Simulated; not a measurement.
# SnPb: crystal structure

SnPb (space group Cmcm, No. 63), with a = 6.216 Å, b = 6.630 Å and c = 5.650 Å. This is the relaxed structure, by PBEsol.

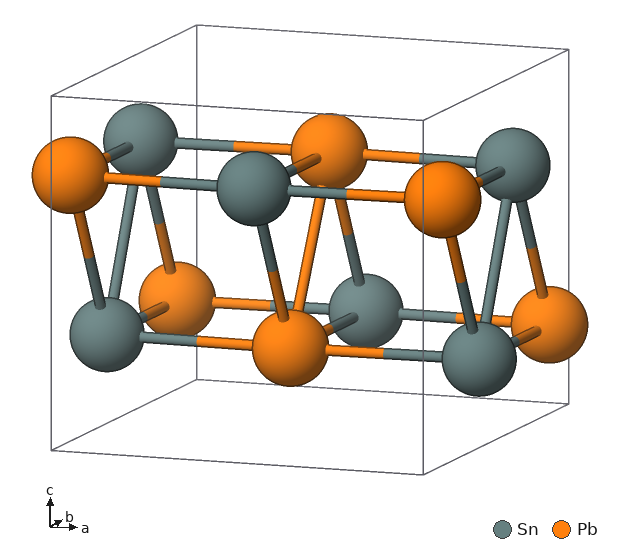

The frame is the conventional cell.

Around each Sn lie six Pb and two Sn, 3.11–3.43 Å away. Each Pb has six Sn and two Pb neighbours, 3.11–3.43 Å away.

With 4 formula units in a cell of 232.8 Å³ the density is 9.30 g/cm³. The structure was constructed for the calculation and doesn't come from an experiment.

Cost of the run (cell relaxation, PBEsol, SnPb, 4 atoms, k-mesh 10×10×8, cutoff 420 eV): 49 s of wall time on 4 threads of Arm Neoverse V1, shared host.
